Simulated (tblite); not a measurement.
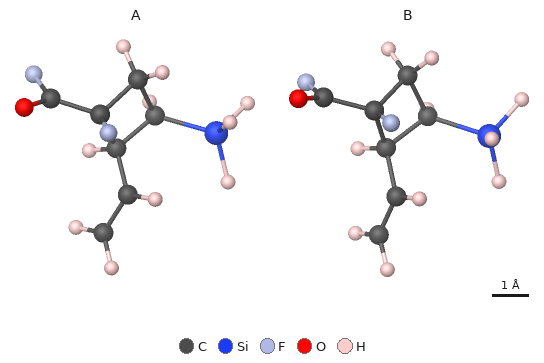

Two geometries of C$_{7}$H$_{10}$F$_{2}$OSi, drawn at one scale. One is the start of a relaxation, the other its converged end. A ball-and-stick model, seen at a tilt.

Theory: GFN2-xTB geometry optimisation, gas phase (tblite). 

**Which one is relaxed?**

Structure B is the relaxed one. The energy falls by 0.930 eV in 142 geometry steps. An H atom moves most after the best rigid fit: 0.58 Å. By element the largest moves are H 0.58 Å, F 0.41 Å, O 0.41 Å, C 0.33 Å, Si 0.14 Å. Near-neighbour distances that change, for instance: C–C 1.481 → 1.550 Å, C–Si 1.842 → 1.907 Å, C–O 1.231 → 1.176 Å, C–C 1.511 → 1.559 Å. Among the angles between lasting bonds that change: C–C–F 124.1° → 109.6°, C–C–O 116.5° → 130.9°, C–Si–H 115.0° → 108.1°. Groups turn about C–Si by about 20°.

The GFN2-xTB geometry optimisation behind this (21 atoms in its input) needed 1.4 s of wall time on one thread of Arm Neoverse V1, with a peak memory of 0.18 GiB. The host was shared, so the time is rough.
